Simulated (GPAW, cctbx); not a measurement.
# What bonds do to a routine refinement of LiCl

LiCl (space group Fm3̄m, No. 225), a = 5.158 Å. X-ray intensities were simulated from a PBE density from GPAW (a 550 eV cutoff and 6 × 6 × 6 k-points), with known thermal motion and noise (60,000 counts for the strongest reflection, and 0.5 % on top), and then refined in cctbx with spherical atoms, as is usual. The goodness of fit tells how far the misfit exceeds the noise, for three ranges of the data; d is the spacing of the reflecting planes.

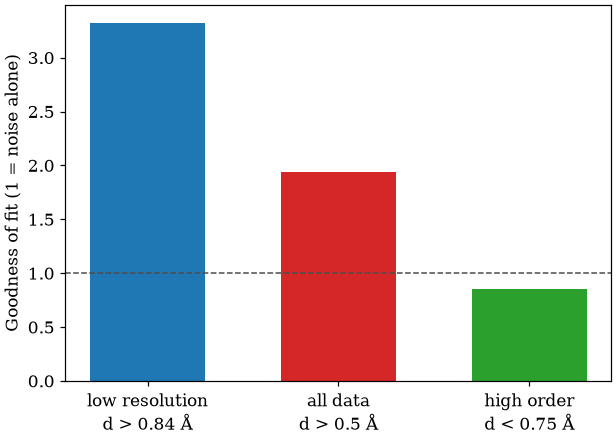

With the low-resolution data alone the goodness of fit is 3.3, with the high-order data 0.9. The shared and shifted outer electrons show at low angles; at high angles the cores do nearly all of the scattering, and they stay spherical. In all three fits the displacement parameters stay within 5 % or three standard uncertainties of the true ones.

What the underlying runs cost (LiCl), on shared hosts:

| program | run | level | atoms | k-mesh | cutoff | hardware | runs | wall time |
| --- | --- | --- | --- | --- | --- | --- | --- | --- |
| GPAW | SCF and density | PBE | 2 | 6×6×6 | 550 eV | 4 MPI ranks of Arm Neoverse V1 | 1 | 4.4 s |
| cctbx | simulated reflections | – | – | – | – | 1 thread of Arm Neoverse V1 | 1 | 0.34 s |
| cctbx | refinement | – | – | – | – | 1 thread of Arm Neoverse V1 | 3 | 0.46 to 0.7 s each |

Each time is that of one step. Some steps read the files of earlier runs, which need not all be listed here.
